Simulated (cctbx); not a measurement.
# What bonding does to the structure factors of BAs

BAs (space group F4̄3m, No. 216); a = 4.815 Å. Static structure factors of the conventional cell, from a PBE density from GPAW (a 550 eV cutoff and 7 × 7 × 7 k-points), are set against those of free spherical atoms at the same places. The geometry is the one relaxed with PBE.

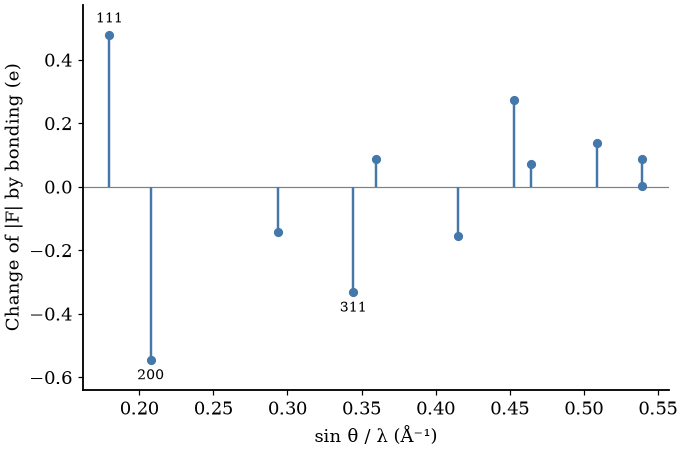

Among the reflections shown the largest change is on 200: |F| goes from 93.24 to 92.69 e, a change of −0.6 %.

| reflection | d (Å) | free atoms (e) | crystal (e) | change (e) |
| --- | --- | --- | --- | --- |
| 111 | 2.780 | 108.85 | 109.33 | 0.478 |
| 200 | 2.407 | 93.24 | 92.69 | −0.545 |
| 220 | 1.702 | 99.61 | 99.46 | −0.144 |
| 311 | 1.452 | 85.50 | 85.17 | −0.332 |
| 222 | 1.390 | 76.26 | 76.35 | 0.087 |
| 400 | 1.204 | 83.51 | 83.36 | −0.156 |
| 331 | 1.105 | 73.06 | 73.33 | 0.272 |
| 420 | 1.077 | 65.23 | 65.30 | 0.071 |

Values given without a source come from calculations.

Measured cost of this study's runs, whether or not they are used above (BAs), on shared hosts:

| program | run | level | atoms | k-mesh | cutoff | hardware | wall time |
| --- | --- | --- | --- | --- | --- | --- | --- |
| GPAW | SCF and density | PBE | 2 | 7×7×7 | 550 eV | 4 MPI ranks of Arm Neoverse V2 | 3.5 s |
| cctbx | structure factors | – | – | – | – | 1 thread of Arm Neoverse V2 | 0.26 s |

Each time is that of one step. Some steps read the files of earlier runs, which need not all be listed here.
